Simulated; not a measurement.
# How settings change the result for random alloy of the zinc-blende GaP-GaAs line, x = 0.875 (64 atoms), part 3 of 3

Aim: see how far forces, energy, pressure and gap of random alloy of the zinc-blende GaP-GaAs line, x = 0.875 (64 atoms) move when the settings change, and what each change costs. A setting counts as converged where the r.m.s. difference of forces stays under 1 % of the r.m.s. force.

Kohn-Sham DFT, PBE, PAW (set soft_2), plane waves.

The cell: 32 Ga, 28 As and 4 P. The host structure and its lattice constant were typed by rule, without a check against the phase diagram. Only the Γ point is sampled in the main run, in a cell whose shortest periodic width is 11 Å.

So far. Step 8 (Spin polarised): Forces differ from the reference by 0.002 meV/Å r.m.s., 7.0e-4 % of their size. The run ended on the unpolarised solution; from a start without moments that doesn't show that none is preferred. Step 9 (A run with a doubtful setting): The fault in the input: levels asked of a truncated density matrix (support_functions.accuracy = "low" and support_functions.density_matrix.truncated = {}). The fix is to ask for no levels or populations, or keep the full density matrix.

## (11) The reference in detail

The comparisons rest on this run, so its electronic structure is set out here.

Length of the force by element:

| element | coordination | atoms | mean length of the force (eV/Å) | spread | least | most |
| --- | --- | --- | --- | --- | --- | --- |
| As | all | 28 | 0.365 | 0.174 | 0.0915 | 0.897 |
| Ga | all | 32 | 0.429 | 0.204 | 0.118 | 0.796 |
| P | all | 4 | 0.450 | 0.115 | 0.362 | 0.647 |

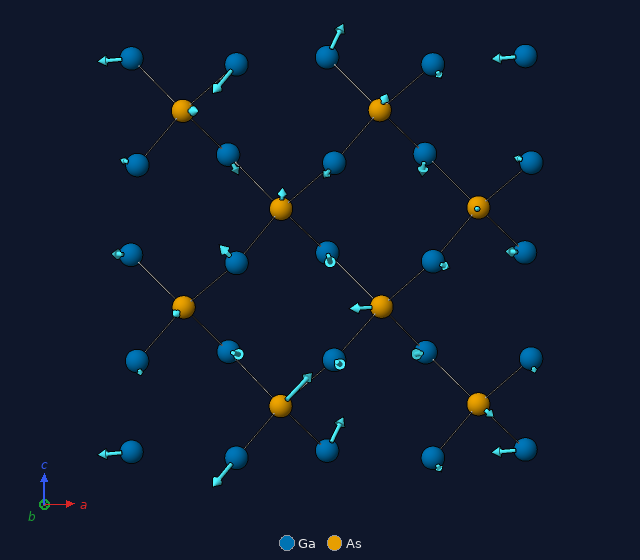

Forces as arrows; the longest in the cell is 0.897 eV/Å. Drawn is a slice 5 Å thick, seen along the normal of the ac plane. Bonds to atoms that aren't drawn are left out.

Löwdin charges by element (they lack the spilled electrons, 0.020 e an atom on average):

| element | coordination | atoms | mean charge (e) | spread | least | most |
| --- | --- | --- | --- | --- | --- | --- |
| As | all | 28 | -0.0425 | 0.0034 | -0.0505 | -0.0345 |
| Ga | all | 32 | 0.0846 | 0.0031 | 0.0788 | 0.0907 |
| P | all | 4 | -0.0599 | 0.0045 | -0.0678 | -0.0569 |

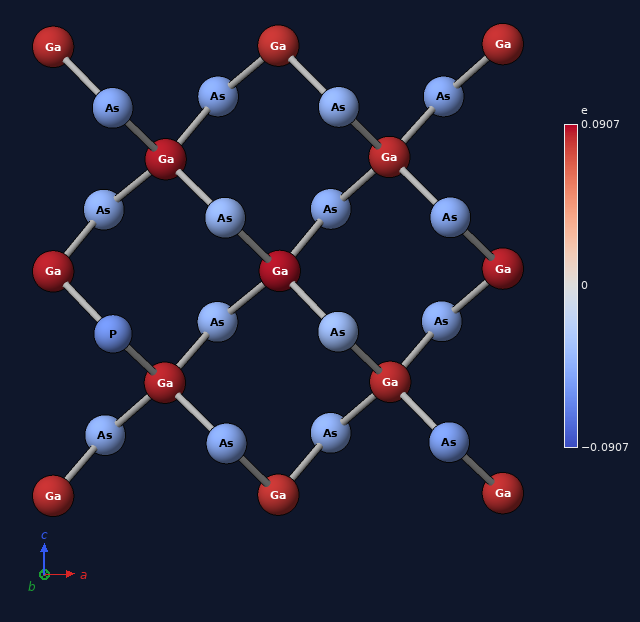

Atoms coloured by Löwdin charge. Drawn is a slice 5 Å thick, seen along the normal of the ac plane.

States in the cell by windows of 1 eV, zero at the Fermi level; the larger projections on atomic orbitals stand beside the total:

| from (eV) | to (eV) | total | As p | Ga p | Ga s | As s | Ga d |
| --- | --- | --- | --- | --- | --- | --- | --- |
| -18 | -16 | 0.0 | 0.0 | 0.0 | 0.0 | 0.0 | 0.0 |
| -16 | -15 | 2.6 | 0.0 | 0.0 | 0.0 | 0.1 | 2.5 |
| -15 | -14 | 317.5 | 0.8 | 0.3 | 0.1 | 1.4 | 314.6 |
| -14 | -13 | 0.0 | 0.0 | 0.0 | 0.0 | 0.0 | 0.0 |
| -13 | -12 | 2.0 | 0.0 | 0.0 | 0.8 | 1.1 | 0.0 |
| -12 | -11 | 17.1 | 0.6 | 3.4 | 3.3 | 9.2 | 0.4 |
| -11 | -10 | 36.9 | 0.7 | 7.9 | 3.9 | 21.7 | 1.1 |
| -10 | -9 | 8.0 | 0.0 | 2.1 | 0.2 | 2.6 | 0.2 |
| -9 | -7 | 0.0 | 0.0 | 0.0 | 0.0 | 0.0 | 0.0 |
| -7 | -6 | 26.0 | 9.9 | 1.5 | 12.9 | 0.2 | 0.0 |
| -6 | -5 | 24.0 | 8.6 | 2.1 | 9.2 | 2.3 | 0.1 |
| -5 | -4 | 11.2 | 4.1 | 0.3 | 3.9 | 1.9 | 0.1 |
| -4 | -3 | 48.7 | 24.9 | 17.9 | 1.4 | 0.4 | 0.2 |
| -3 | -2 | 12.0 | 6.7 | 4.1 | 0.0 | 0.0 | 0.0 |
| -2 | -1 | 63.5 | 39.3 | 17.5 | 0.0 | 0.0 | 0.4 |
| -1 | 0 | 5.6 | 4.2 | 0.7 | 0.0 | 0.0 | 0.1 |
| 0 | 1 | 10.8 | 1.4 | 2.1 | 4.1 | 2.3 | 0.0 |
| 1 | 2 | 21.9 | 4.4 | 8.1 | 4.6 | 1.5 | 0.0 |
| 2 | 3 | 26.7 | 6.1 | 9.3 | 6.1 | 2.3 | 0.0 |
| 3 | 4 | 17.5 | 3.1 | 8.5 | 1.4 | 1.8 | 0.0 |
| 4 | 5 | 40.0 | 12.1 | 15.1 | 4.4 | 0.0 | 0.1 |

The curve was stored every 0.100 eV, coarse against its broadening of 0.08 eV, so these counts are rough.

With fixed occupations the program's Fermi level is the highest filled level.

The stored curve holds about 576 of the 856 electrons; the rest, give or take the few that broadening carries across the Fermi level, lie in deeper levels below its range.

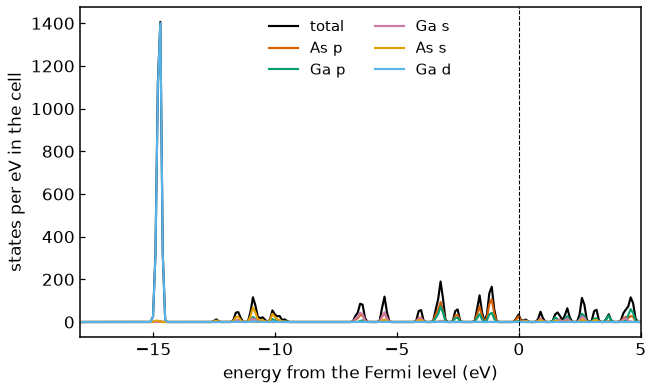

Total and projected density of states, with the broadening of the input.

The levels nearest the highest filled one (over half full), pooled over k-points and spins:

| level less the highest filled one (eV) | occupation |
| --- | --- |
| -1.07 | 2 |
| -1.05 | 2 |
| -1.03 | 2 |
| -0.0427 | 2 |
| -0.0383 | 2 |
| 0 | 2 |
| 0.263 | 0 |
| 0.873 | 0 |
| 0.889 | 0 |
| 0.896 | 0 |
| 0.919 | 0 |
| 1.49 | 0 |

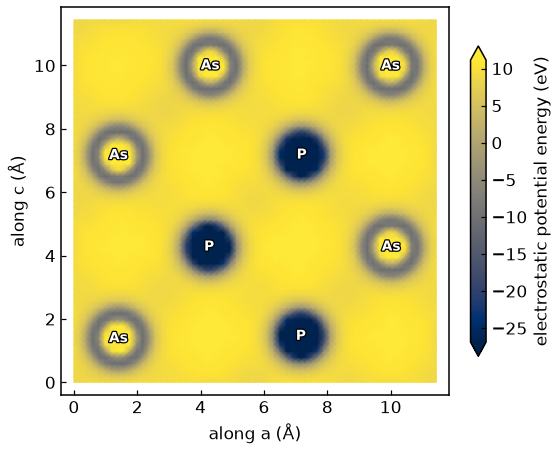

Electrostatic potential energy in the ac plane at fractional y = 0.122, with atoms of As and P within 0.2 Å of it. With pseudopotentials it is smooth inside the atoms' cores, unlike the true potential.

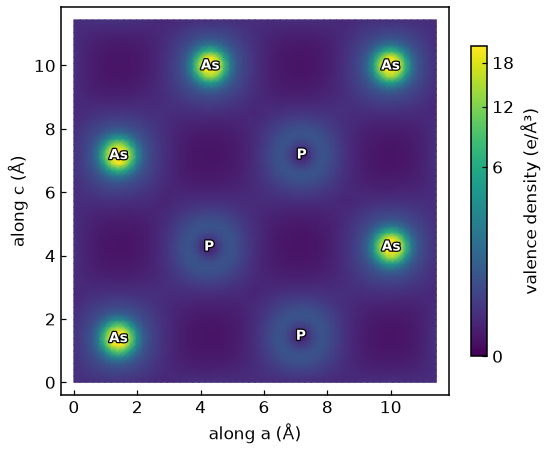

Valence density in the ac plane at fractional y = 0.122, with atoms of As and P within 0.2 Å of it. It is the smooth field of the valence electrons, not physical close to the nuclei. The colour scale is stretched toward low values.

Mean Löwdin charges: As -0.04, Ga +0.08, P -0.06 e. Charges this small depend on the projection, at times even in sign. Just under the Fermi level the largest share is As p (76 % of the projected weight), just over it Ga s (42 % of the projected weight).

## (12) Structure statistics

These statistics describe the geometry on which the runs were made.

Density 4.94 g/cm³, 23.39 Å³ an atom.

g(r), total and by pair (bins of 0.2 Å):

| r (Å) | total | Ga-Ga | Ga-As | Ga-P | As-As | As-P | P-P |
| --- | --- | --- | --- | --- | --- | --- | --- |
| 2.30 | 0.05 | 0.00 | 0.12 | 0.00 | 0.00 | 0.00 | 0.00 |
| 2.50 | 6.01 | 0.00 | 12.04 | 12.15 | 0.00 | 0.00 | 0.00 |
| 2.70 | 0.00 | 0.00 | 0.00 | 0.00 | 0.00 | 0.00 | 0.00 |
| 2.90 | 0.00 | 0.00 | 0.00 | 0.00 | 0.00 | 0.00 | 0.00 |
| 3.10 | 0.00 | 0.00 | 0.00 | 0.00 | 0.00 | 0.00 | 0.00 |
| 3.30 | 0.00 | 0.00 | 0.00 | 0.00 | 0.00 | 0.00 | 0.00 |
| 3.50 | 0.00 | 0.00 | 0.00 | 0.00 | 0.00 | 0.00 | 0.00 |
| 3.70 | 0.00 | 0.00 | 0.00 | 0.00 | 0.00 | 0.00 | 0.00 |
| 3.90 | 0.20 | 0.22 | 0.00 | 0.00 | 0.38 | 1.34 | 0.00 |
| 4.10 | 6.62 | 13.44 | 0.00 | 0.00 | 13.29 | 12.29 | 13.47 |
| 4.30 | 0.00 | 0.00 | 0.00 | 0.00 | 0.00 | 0.00 | 0.00 |
| 4.50 | 0.00 | 0.00 | 0.00 | 0.00 | 0.00 | 0.00 | 0.00 |
| 4.70 | 4.89 | 0.00 | 9.81 | 9.49 | 0.00 | 0.00 | 0.00 |
| 4.90 | 0.07 | 0.00 | 0.11 | 0.40 | 0.00 | 0.00 | 0.00 |
| 5.10 | 0.00 | 0.00 | 0.00 | 0.00 | 0.00 | 0.00 | 0.00 |
| 5.30 | 0.00 | 0.00 | 0.00 | 0.00 | 0.00 | 0.00 | 0.00 |
| 5.50 | 0.00 | 0.00 | 0.00 | 0.00 | 0.00 | 0.00 | 0.00 |
| 5.70 | 1.70 | 3.42 | 0.00 | 0.00 | 3.44 | 3.10 | 4.54 |
| 5.90 | 0.01 | 0.00 | 0.00 | 0.00 | 0.00 | 0.16 | 0.00 |
| 6.10 | 0.27 | 0.00 | 0.47 | 1.10 | 0.00 | 0.00 | 0.00 |
| 6.30 | 2.60 | 0.00 | 5.30 | 4.66 | 0.00 | 0.00 | 0.00 |
| 6.50 | 0.00 | 0.00 | 0.00 | 0.00 | 0.00 | 0.00 | 0.00 |
| 6.70 | 0.00 | 0.00 | 0.00 | 0.00 | 0.00 | 0.00 | 0.00 |
| 6.90 | 1.90 | 3.92 | 0.00 | 0.00 | 3.69 | 3.73 | 1.53 |
| 7.10 | 2.65 | 5.20 | 0.00 | 0.00 | 5.35 | 5.80 | 4.50 |
| 7.30 | 0.34 | 0.00 | 0.57 | 1.37 | 0.00 | 0.00 | 0.00 |
| 7.50 | 2.36 | 0.00 | 4.82 | 4.03 | 0.00 | 0.00 | 0.00 |
| 7.70 | 0.00 | 0.00 | 0.00 | 0.00 | 0.00 | 0.00 | 0.00 |

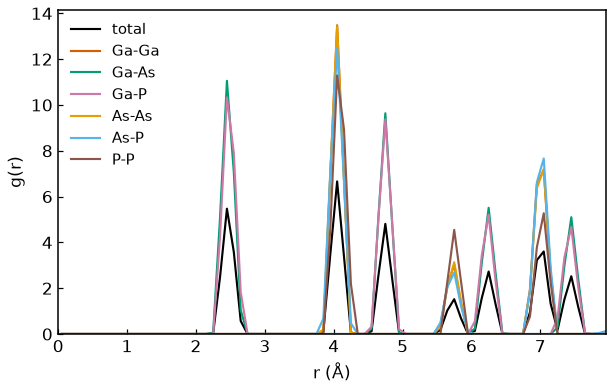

Pair distribution functions, lightly smoothed.

Bonds by pair of elements; cutoffs follow the first minimum of g(r), held within bounds set by covalent radii, and pairs that aren't listed don't count as bonded:

| pair A-B | cutoff (Å) | bonds | mean length (Å) | spread (Å) | shortest (Å) | B about A | A about B |
| --- | --- | --- | --- | --- | --- | --- | --- |
| Ga-As | 2.93 | 112 | 2.48 | 0.026 | 2.38 | 3.5 | 4 |
| Ga-P | 2.93 | 16 | 2.48 | 0.031 | 2.41 | 0.5 | 4 |

How many atoms have how many bonded neighbours:

| element | mean | 4 |
| --- | --- | --- |
| As | 4 | 28 |
| Ga | 4 | 32 |
| P | 4 | 4 |

Bond angles, per cent of each kind in bins of 5°:

| angle (°) | Ga-As-Ga | As-Ga-As | As-Ga-P | Ga-P-Ga |
| --- | --- | --- | --- | --- |
| 105–110 | 70.8 | 76.2 | 54.8 | 70.8 |
| 110–115 | 29.2 | 23.8 | 45.2 | 29.2 |

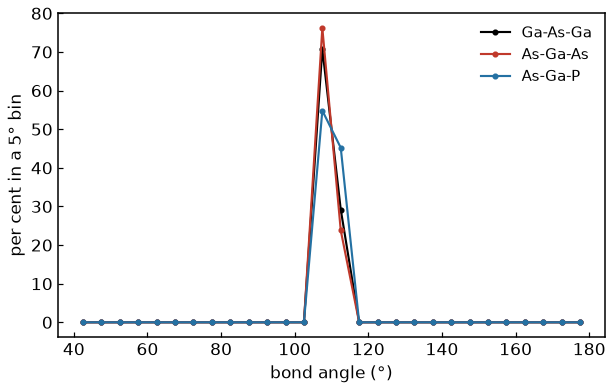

Distributions of the most common bond angles.

Bond angles (no mean is given where the spread exceeds 20°):

| angle | count | mean (°) | spread (°) |
| --- | --- | --- | --- |
| Ga-As-Ga | 168 | 110 | 0.9 |
| As-Ga-As | 147 | 109 | 0.9 |
| As-Ga-P | 42 | 110 | 1 |
| Ga-P-Ga | 24 | 110 | 1.1 |
| P-Ga-P | 3 | 109 | 1 |

Rings of the network by King's shortest-path rule, up to 12 atoms, one path for each pair of neighbours; H, halogens, alkali and alkaline-earth atoms are left out, and the last column divides by all other atoms, bonded or not:

| ring size (atoms) | rings | per network atom |
| --- | --- | --- |
| 6 | 126 | 1.97 |

For some of the pairs, g(r) has its first main peak near 4.05 Å (Ga-Ga), 2.48 Å (Ga-As), 2.48 Å (Ga-P), 4.04 Å (As-As) and 4.05 Å (As-P). With the cutoffs above, all As atoms have 4, all Ga atoms have 4 and all P atoms have 4 bonded neighbours. The Ga-As-Ga angle averages 110° with a spread of 0.9°. All rings counted have 6 atoms.

Local excerpt of 8 atoms (numbers count through the whole input) about As24, which bears the longest force; x, y, z are measured from there.

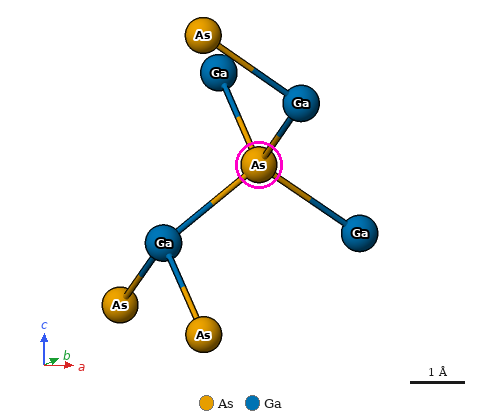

The atoms of the table, within 4.0 Å (arrows a, b, c point along x, y, z); some may hide others; the central atom is ringed.

| atom | x | y | z | distance (Å) | bonds | Löwdin charge (e) | Fx | Fy | Fz (eV/Å) |
| --- | --- | --- | --- | --- | --- | --- | --- | --- | --- |
| As24 | 0.00 | 0.00 | 0.00 | 0.00 | 4 | -0.04 | 0.56 | 0.47 | 0.52 |
| Ga23 | -1.38 | -1.37 | -1.38 | 2.38 | 4 | 0.08 | -0.42 | -0.46 | -0.43 |
| Ga5 | -1.41 | 1.45 | 1.46 | 2.50 | 4 | 0.09 | 0.24 | 0.48 | -0.10 |
| Ga33 | 1.45 | 1.46 | -1.43 | 2.51 | 4 | 0.09 | 0.27 | 0.26 | 0.51 |
| Ga51 | 1.45 | -1.45 | 1.46 | 2.52 | 4 | 0.08 | 0.16 | 0.51 | -0.14 |
| As30 | 0.04 | -2.83 | -2.83 | 4.00 | 4 | -0.05 | -0.17 | 0.01 | -0.09 |
| As28 | -2.84 | 0.03 | -2.84 | 4.01 | 4 | -0.04 | 0.18 | -0.25 | 0.02 |
| As22 | 0.02 | -2.82 | 2.87 | 4.02 | 4 | -0.04 | 0.09 | -0.39 | 0.27 |

The column of bonds counts only the pairs Ga-As within 2.93 Å, Ga-P within 2.93 Å; other neighbours, such as metal atoms beside each other in a compound, aren't counted, and periodic images can show an atom twice.

## (13) Outcome

```yaml
free_energy_per_atom: -4063.5543 eV/atom
density: 4.939 g/cm³
pressure: 0.02625 GPa
r_m_s_force_component: 0.2567 eV/Å
spacing_of_highest_filled_and_lowest_empty_level: 0.2629 eV
wall_time_of_the_7_dft_runs: 9.3 min
```

Tightening the reference moves its forces by 0.028 % with a cutoff of 600 eV, 2.8 % with the k-mesh 2×2×2 and 6.0e-4 % with the preset high at the same cutoff, so it isn't converged in k-sampling. Of the other numerical variants, cutoff 300 eV (1.6 %) lies over 1 %. Accuracy high had no effect here: forces stay within 0.002 meV/Å and the energy within 0.002 meV/atom. The change to dispersion D3(BJ) moves the forces by 0.64 meV/Å r.m.s. (0.25 %). Left aside here: spin polarised (0.002 meV/Å).

Occupations were fixed, yet the highest filled and lowest empty levels lie only 0.26 eV apart (at Γ alone), so the cell may have no gap and the filling was imposed. With the cutoffs above, all As atoms have 4, all Ga atoms have 4 and all P atoms have 4 bonded neighbours.

**Limits.** In the spin-polarised runs the search for a state of lower energy was switched off. The geometry was built by rule, was displaced at random and isn't relaxed at this level: its force components are 0.26 eV/Å r.m.s.

Measured cost of this study's runs, whether or not they are used above (Ga8As7P, 64 atoms), all on 4 threads of Arm Neoverse V2, shared host:

| run | level | k-mesh | cutoff | runs | wall time |
| --- | --- | --- | --- | --- | --- |
| SCF and DOS | PBE | 1×1×1 | 420 eV | 2 | 34 to 36 s each |
| SCF and DOS | PBE | 2×2×2 | 420 eV | 1 | 5.7 min |
| SCF and DOS (altered settings) | PBE | 1×1×1 | 300 eV | 1 | 22 s |
| SCF and DOS | PBE+D3(BJ) | 1×1×1 | 420 eV | 1 | 32 s |
| SCF and DOS | PBE | 1×1×1 | 600 eV | 1 | 54 s |
| SCF and DOS | PBE, spin-polarised | 1×1×1 | 420 eV | 1 | 38 s |
| SCF (ended with an error) | PBE, low-accuracy support functions | – | – | 1 | 0.03 s |

[Logs are printed without paths, hosts, clocks, repeated set-up lines and the standing remarks that a program may print on its own settings, such as how far it seeks lower states.]

[Hosts, paths, dates, database ids (printed as entryN), source tags and the programs' standing remarks are cut or masked in the printed files.]
